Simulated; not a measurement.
A small benchmark: atomisation enthalpy at 298 K

8 molecules with two or more fluorines; the atomisation enthalpy at 298 K in kJ/mol, computed less measured. Shapes, held fixed at every level: PBE0-D4/def2-TZVP. Flexible molecules stand in one conformer, not always the lowest. Thermal terms are harmonic and unscaled (PBE0-D4/def2-TZVP); the spin-orbit lowering of the free atoms is taken from their spectra. Programs: an electronic-structure code. Measured values: Active Thermochemical Tables, CRC Handbook of Chemistry and Physics, NIST-JANAF tables.

Levels: A = B3LYP-D4/def2-TZVPP; B = B2PLYP/def2-TZVPP; C = MP2/def2-SVP.

| molecule | from tabulated heats | A | B | C |
| --- | --- | --- | --- | --- |
| BBrF2 (SMILES FB(F)Br) | 1661 | -17 | -14 | +21 |
| CBr2F2 (SMILES FC(F)(Br)Br) | 1484 | -30 | -39 | -42 |
| CBrClF2 (SMILES FC(F)(Cl)Br) | 1551 | -33 | -42 | -41 |
| CHF3 (trifluoromethane) | 1869 | -17 | -22 | -17 |
| SiH2F2 (SMILES F[SiH2]F) | 1836 | -41 | -41 | -130 |
| SiF4 (silicon tetrafluoride) | 2382 | -69 | -51 | -128 |
| C2Cl2F4 (dichlorotetrafluoroethane) | 2931 | -61 | -76 | -39 |
| C3H3F3 (3,3,3-trifluoropropene) | 3657 | -6 | -30 | -44 |

Problem. Sum up the errors.

Solution. 
| level | kind | mean error | mean absolute error | worst case |
| --- | --- | --- | --- | --- |
| B3LYP-D4/def2-TZVPP | global hybrid | -34.2 | 34.2 | SiF4 |
| B2PLYP/def2-TZVPP | double hybrid | -39.4 | 39.4 | C2Cl2F4 |
| MP2/def2-SVP | perturbation theory | -52.5 | 57.8 | SiH2F2 |

On this set B3LYP-D4/def2-TZVPP has the smallest mean absolute error and MP2/def2-SVP the largest. B3LYP-D4/def2-TZVPP is too low in 8 of 8; B2PLYP/def2-TZVPP is too low in 8 of 8; MP2/def2-SVP is too low in 7 of 8. The heats of C3H3F3 come from older tables and can be uncertain by 10 kJ/mol or more. The molecules' own spin-orbit binding is left out, so errors for heavy halides read too negative. Heats of the atoms come from ATcT where it has them, that of boron, 570 kJ/mol, from recent work. The levels differ in basis as well as in method. With so many references in doubt the order of the levels isn't settled. The tabulated values of BBrF2, SiH2F2, C2Cl2F4 are in doubt (older tables, estimates, or at odds with other calculations) and kept here. Over the 5 molecules whose values aren't doubted the mean absolute errors are A 31.0; B 36.8; C 54.4. Correlated wave functions converge slowly with the basis. Relativity is left out for Br. Outer-core shells of Br are correlated, in sets that cover them unevenly. The set is small.

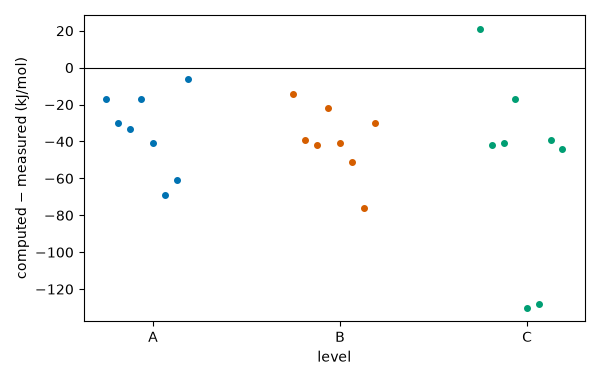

Errors of each level, one point a molecule.

Time and hardware: 32 timed runs behind this (inputs of 4 to 9 atoms) needed 0.3 s to 1.7 min of wall time each (median 3.3 s), on 2 to 4 threads of various AMD EPYC, Arm Neoverse and Intel Xeon processors (where recorded), plus one NVIDIA H100 GPU for 2 of the runs. For example: B3LYP-D4/def2-TZVPP single point (8 runs), 0.75 to 12 s each on 2 to 4 threads; PBE0-D4/def2-TZVP vibrational analysis (8 runs), 4.1 s to 1.7 min each on 2 to 4 threads, plus one NVIDIA H100 GPU for one of the runs. Launch command of the longest: `dft run in.yaml --threads 4 --pin off --events-out ev --progress --plain --max-ram 10444MiB`. The times give a sense of scale, and aren't a controlled comparison. Some hosts and some GPUs were shared, so the times are rough. The program was a development build.
